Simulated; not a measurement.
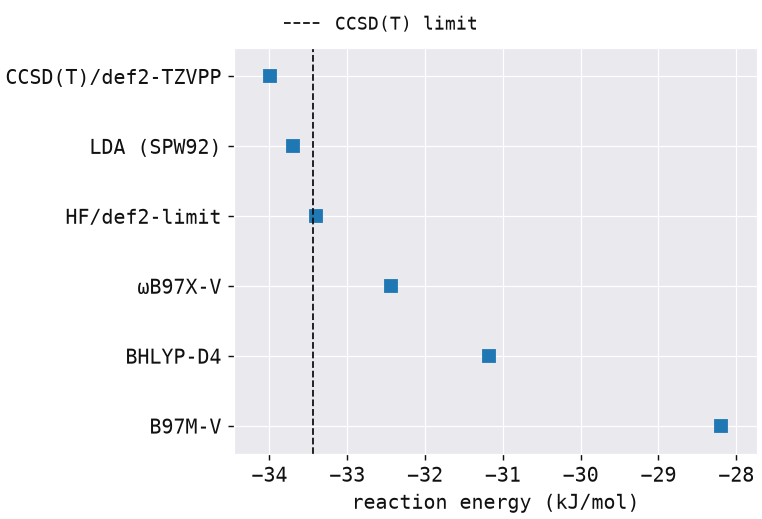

Electronic reaction energy of B₂H₃SeCl (ClBB[SeH]) + CH₅B (BC) → CH₅B₂Cl (BCBCl) + BH₃Se (B[SeH]) (SMILES in brackets) at several levels (functionals in def2-TZVPP unless a basis is named), isolated molecules at PBE0-D4 triple-zeta geometries, minima by their frequencies, no zero-point or thermal terms. The line is frozen-core CCSD(T) at the basis limit (MP2 extrapolated from triple and quadruple zeta, plus CCSD(T) less MP2 in a smaller set). The distance of CCSD(T)/def2-TZVPP to the limit includes basis error.

Which level comes closest to the line (CCSD(T) limit), and which misses most?

Answer. Closest HF/def2-limit (−33.4 kJ/mol), against −33.4 kJ/mol; farthest B97M-V (−28.2 kJ/mol).

Give the values.

Answer.
| level | kJ/mol | less CCSD(T) limit |
| --- | --- | --- |
| CCSD(T)/def2-TZVPP | −34.0 | −0.6 |
| LDA (SPW92) | −33.7 | −0.3 |
| HF/def2-limit | −33.4 | 0.0 |
| ωB97X-V | −32.4 | 1.0 |
| BHLYP-D4 | −31.2 | 2.3 |
| B97M-V | −28.2 | 5.2 |
| CCSD(T) limit | −33.4 | 0.0 |

Known limits of this run: no scalar relativity up to krypton; outer-core shells are correlated without core-valence functions, which makes the correlated values less sure; one conformer of each flexible molecule.
